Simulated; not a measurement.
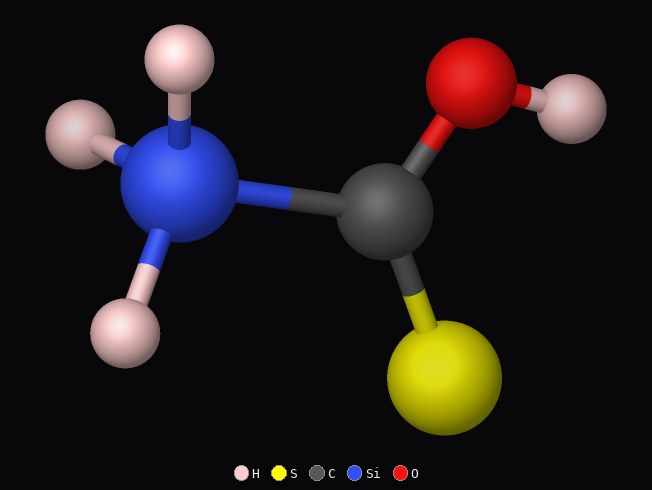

Rendered structure (ball-and-stick style).

The geometry was computed by an optimisation with PBE0-D4/def2-TZVP.

**Give the formula.**

CH4OSSi, 8 atoms: 1 carbon, 4 hydrogen, 1 oxygen, 1 sulfur and 1 silicon.

**How many bonds of each kind are drawn?**

3 Si–H, 1 C–O, 1 C–S, 1 O–H, 1 C–Si. Sticks follow a distance rule.

**Give the symmetry (Schoenflies symbol).**

C1.

Time and hardware: the PBE0-D4/def2-TZVP run behind this (8 atoms in its input) needed 71 s (wall time) on 4 threads of Arm Neoverse V1. The host was shared, so the time is rough. The program was a development build.
